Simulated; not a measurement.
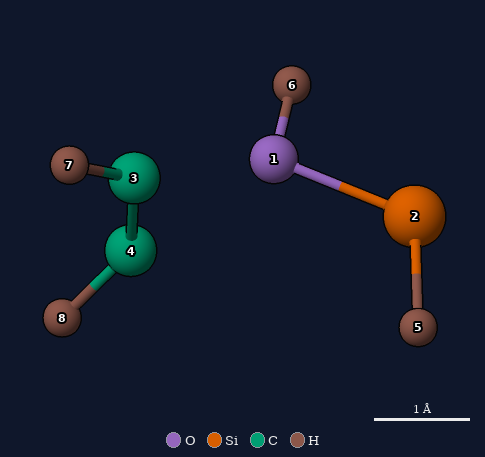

C$_{2}$H$_{4}$OSi, before the relaxation. Style: ball-and-stick. Shown at a tilt.



The calculation used RKS PBE-D4/def2-SVP.

The input:
```yaml
crystal:
  periodic: [false, false, false]
  atoms:
    - {symbol: O, position_ang: [-0.161729, 0.694227, 0.281652]}
    - {symbol: Si, position_ang: [-0.989379, 1.488207, -0.890236]}
    - {symbol: C, position_ang: [1.031040, -0.610841, -0.001996]}
    - {symbol: C, position_ang: [-0.127949, -1.083110, 0.496768]}
    - {symbol: H, position_ang: [-1.223980, 0.784618, -2.101155]}
    - {symbol: H, position_ang: [-0.108275, 1.332522, 1.010091]}
    - {symbol: H, position_ang: [1.957393, -1.085570, -0.307530]}
    - {symbol: H, position_ang: [-0.480974, -2.079170, 0.741894]}
basis:
  gaussian: {orbitals: def2-SVP}
hamiltonian: {xc: pbe, dispersion: d4}
relax: {f_tol: 0.03, max_steps: 250}
```

Run as
```bash
dft run in.yaml --threads 2 --pin off --events-out ev --progress --plain --max-ram 4352MiB
```

### Where does the relaxation end?

Over 35 accepted moves (36 points after the start) the energy falls by 8.731 eV. The largest force component goes from 6.3 to 0.011 eV/Å. The line search rejected the trial step at point 8 of the run, counted from 0. The largest move after the best rigid fit is that of Si2, 1.26 Å. By element the largest moves are Si 1.26 Å, O 1.23 Å, H 0.56 Å, C 0.38 Å. Among the contacts that change: O1–C3 1.791 → 3.113 Å, Si2–C3 3.046 → 1.821 Å, Si2–H5 1.420 → 1.489 Å, O1–Si2 1.640 → 1.677 Å. New bonds form: Si2–C3 (3.05 → 1.82 Å), Si2–C4 (3.05 → 1.82 Å). Among the angles between lasting bonds that change: O1–Si2–H5 116.9° → 103.5°, Si2–O1–H6 104.2° → 115.3°.

Step by step:

```json
{"step": "0", "E − E(0), eV": "0.0000", "largest force component, eV/Å": "6.2838", "note": ""}
{"step": "1", "E − E(0), eV": "-3.0397", "largest force component, eV/Å": "4.3070", "note": ""}
{"step": "2", "E − E(0), eV": "-4.9806", "largest force component, eV/Å": "3.9702", "note": ""}
{"step": "3", "E − E(0), eV": "-5.8620", "largest force component, eV/Å": "1.8413", "note": ""}
{"step": "4", "E − E(0), eV": "-6.1348", "largest force component, eV/Å": "1.9350", "note": ""}
{"step": "5", "E − E(0), eV": "-6.4207", "largest force component, eV/Å": "0.8107", "note": ""}
{"step": "6", "E − E(0), eV": "-6.4539", "largest force component, eV/Å": "0.1886", "note": ""}
{"step": "7", "E − E(0), eV": "-6.4605", "largest force component, eV/Å": "0.4992", "note": ""}
{"step": "8", "E − E(0), eV": "-6.4512", "largest force component, eV/Å": "1.1088", "note": "rejected"}
{"step": "9", "E − E(0), eV": "-6.4705", "largest force component, eV/Å": "0.1000", "note": ""}
{"step": "10", "E − E(0), eV": "-6.4742", "largest force component, eV/Å": "0.4813", "note": ""}
{"step": "11", "E − E(0), eV": "-6.4944", "largest force component, eV/Å": "0.3168", "note": ""}
{"step": "13", "E − E(0), eV": "-6.5446", "largest force component, eV/Å": "0.6271", "note": ""}
{"step": "14", "E − E(0), eV": "-6.5466", "largest force component, eV/Å": "1.2040", "note": ""}
{"step": "15", "E − E(0), eV": "-6.6356", "largest force component, eV/Å": "0.2634", "note": ""}
{"step": "17", "E − E(0), eV": "-6.6888", "largest force component, eV/Å": "0.1729", "note": ""}
{"step": "18", "E − E(0), eV": "-6.7166", "largest force component, eV/Å": "0.8256", "note": ""}
{"step": "20", "E − E(0), eV": "-6.8157", "largest force component, eV/Å": "0.6339", "note": ""}
{"step": "21", "E − E(0), eV": "-6.9066", "largest force component, eV/Å": "0.7368", "note": ""}
{"step": "22", "E − E(0), eV": "-7.0255", "largest force component, eV/Å": "1.0370", "note": ""}
{"step": "24", "E − E(0), eV": "-7.2580", "largest force component, eV/Å": "1.1934", "note": ""}
{"step": "25", "E − E(0), eV": "-7.2983", "largest force component, eV/Å": "2.3132", "note": ""}
{"step": "26", "E − E(0), eV": "-7.5051", "largest force component, eV/Å": "0.7264", "note": ""}
{"step": "28", "E − E(0), eV": "-8.3233", "largest force component, eV/Å": "1.7533", "note": ""}
{"step": "29", "E − E(0), eV": "-8.5883", "largest force component, eV/Å": "0.7055", "note": ""}
{"step": "31", "E − E(0), eV": "-8.6593", "largest force component, eV/Å": "0.2208", "note": ""}
{"step": "32", "E − E(0), eV": "-8.7041", "largest force component, eV/Å": "0.1121", "note": ""}
{"step": "33", "E − E(0), eV": "-8.7251", "largest force component, eV/Å": "0.4194", "note": ""}
{"step": "35", "E − E(0), eV": "-8.7306", "largest force component, eV/Å": "0.0828", "note": ""}
{"step": "36", "E − E(0), eV": "-8.7308", "largest force component, eV/Å": "0.0112", "note": ""}
```

The structure at the end:

```xyz
8

O    -0.6115    1.8382    0.3199
Si   -0.4076    0.4189   -0.5500
C     0.9574   -0.7677   -0.3418
C    -0.2146   -1.2455    0.1622
H    -1.0824    0.7053   -1.8463
H    -0.2255    1.8375    1.2133
H     1.9861   -1.1650   -0.3996
H    -0.5058   -2.1809    0.6717
```

The end point in the same view:

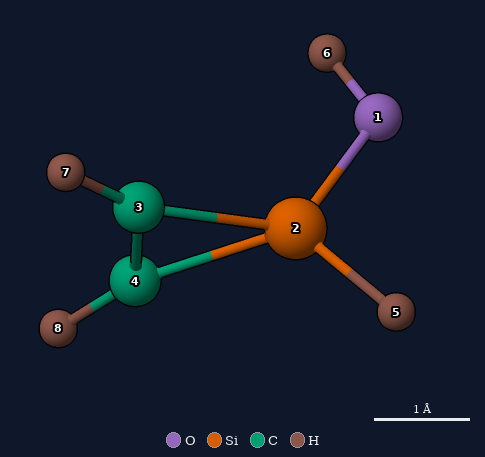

The run behind this (8 atoms in its input) took 43 s of wall time on 2 threads of Arm Neoverse V2. The host was shared, so the time is rough. The program was a development build.
